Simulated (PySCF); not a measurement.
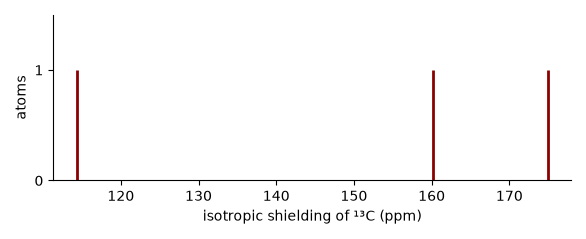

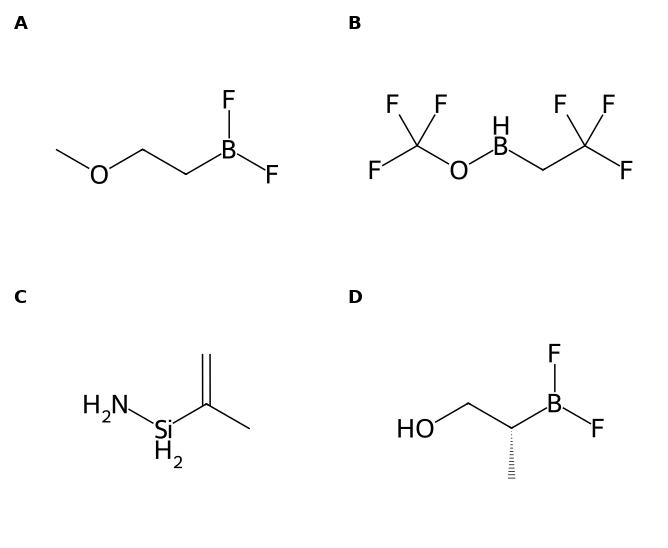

The sticks are computed shieldings of one of the molecules, for one fixed geometry (GFN2-xTB) with near-equal lines merged to their mean. Low shielding means a high chemical shift. Method: GIAO PBE0/pcSseg-1 NMR shielding, non-relativistic, gas phase (PySCF 2.14.0).

> Match the spectrum to a structure.

D, `C[C@H](CO)B(F)F`. Its 3 C atoms give lines at 114.3, 160.1, 174.9 ppm.

The geometry is semi-empirical. Around B, Si such bond lengths and angles can be off by a tenth of an ångström or more and by several degrees, and values that hang on the shape move with them.

Cost: 4 timed runs behind this (PBE0/pcSseg-1 NMR shielding; inputs of 14 atoms) needed 14 to 37 s of wall time each, on one thread of Arm Neoverse V1 or Arm Neoverse V2. The hosts were shared with other jobs.
